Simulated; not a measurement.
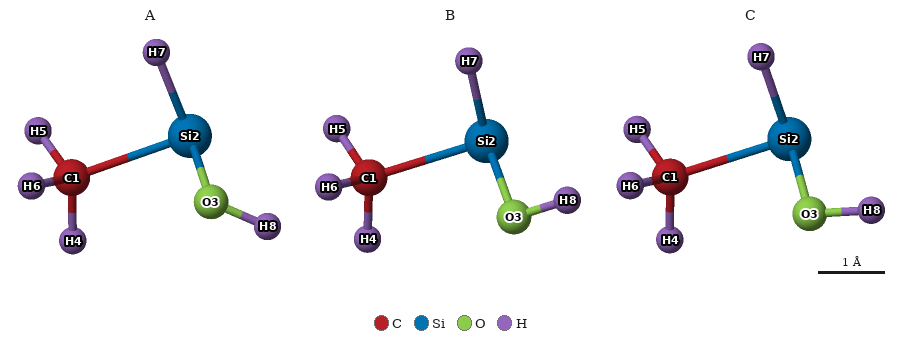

3 geometries from one relaxation of CH5OSi (charge −1), in shuffled order. Style: ball-and-stick. Shown at a tilt.

The run was meant to prepare an end point of a later path (torsion) calculation, from a guessed geometry; whether the relaxed structure still is that end point isn't judged here.

Method: RKS BHLYP/def2-SVP. (no spin polarisation; force threshold 0.015 eV/Å; at most 40 steps)

Question: Order the frames from highest to lowest energy.

Answer: B, C, A. They are steps 0, 2, 11, at +13.6 kJ/mol, +4.73 kJ/mol relative to the last. Over 8 accepted moves (11 points after the start) the energy falls by 13.6 kJ/mol. The largest force component goes from 0.79 to 0.011 eV/Å. The line search rejected the trial steps at points 4, 8, 10 of the run, counted from 0. The largest move after the best rigid fit is that of H8, 0.50 Å. Largest moves by element: H 0.50 Å, O 0.35 Å, Si 0.13 Å, C 0.04 Å. Among the contacts that change: C1–Si2 1.912 → 1.960 Å, Si2–H7 1.540 → 1.553 Å, Si2–O3 1.751 → 1.762 Å, C1–H4 1.094 → 1.099 Å. Among the angles between lasting bonds that change: C1–Si2–H7 99.6° → 93.5°, Si2–O3–H8 109.7° → 106.3°, Si2–C1–H6 115.2° → 112.5°. Among other motions, groups turn about Si2–O3 by about 65°. Cost: 28 s on 1 thread of Arm Neoverse V1 (shared host), peak memory 0.14 GiB.

Limits of the set-up: the basis has no diffuse functions, which an anion needs.
